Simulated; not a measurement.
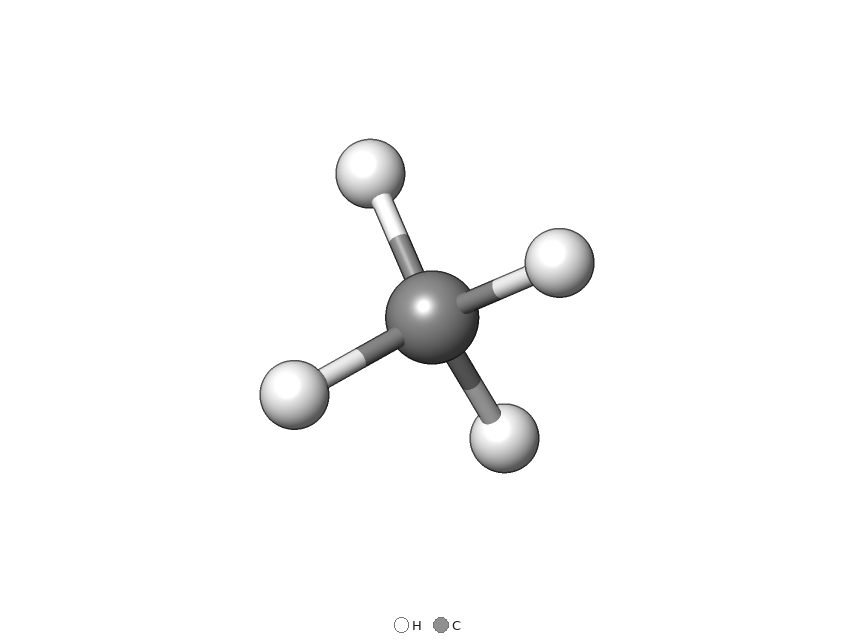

Harmonic vibrations computed with RKS PBE0-D4/def2-TZVP at a stationary point of the same level.

Q: Is this a minimum or a saddle point?

A: A minimum: no imaginary frequency, and the lowest mode lies at 1326 cm⁻¹.

Q: How many vibrational modes are there, and where do they lie?

A: 9 modes: 1326, 1326, 1326, 1551, 1551, 3047, 3168, 3168, 3168 cm⁻¹.

Run time: the PBE0-D4/def2-TZVP vibrational analysis behind this (5 atoms in its input) took 14 s (wall time) on 4 threads of AMD EPYC. The host was shared with other jobs. The program was a development build.
